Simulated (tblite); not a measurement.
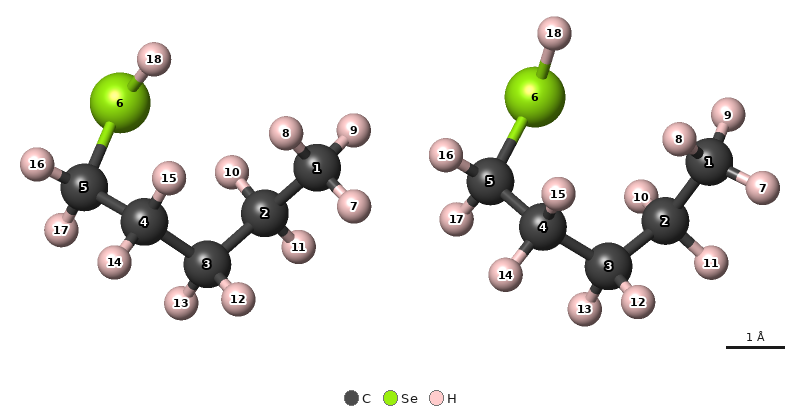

Two geometries of C₅H₁₂Se (charge +1, multiplicity 2), drawn at one scale. One is the start of a relaxation, the other its converged end. The picture is a ball-and-stick view, seen face on.

These are results of GFN2-xTB geometry optimisation, gas phase in tblite, not measurements. 

Question: Which geometry has the lower energy?

Answer: The left one is the relaxed one. The atom that moves furthest after the best rigid fit is H9 (0.57 Å). Largest moves by element: H 0.57 Å, Se 0.33 Å, C 0.20 Å. Near-neighbour distances that change, for instance: Se6–H10 2.594 → 2.305 Å, Se6–H18 1.537 → 1.460 Å, C2–C3 1.469 → 1.518 Å, C2–H11 1.140 → 1.092 Å. Among the angles between lasting bonds that change: C5–Se6–H18 109.0° → 95.4°, C1–C2–H11 103.7° → 109.9°, Se6–C5–H17 112.0° → 105.9°. Among other motions, groups turn about C1–C2 by about 30°, C5–Se6 by about 25°. Over 84 geometry steps the energy falls by 17.5 kcal/mol. Cost: 0.78 s on 1 thread of Arm Neoverse N1, on a shared host.
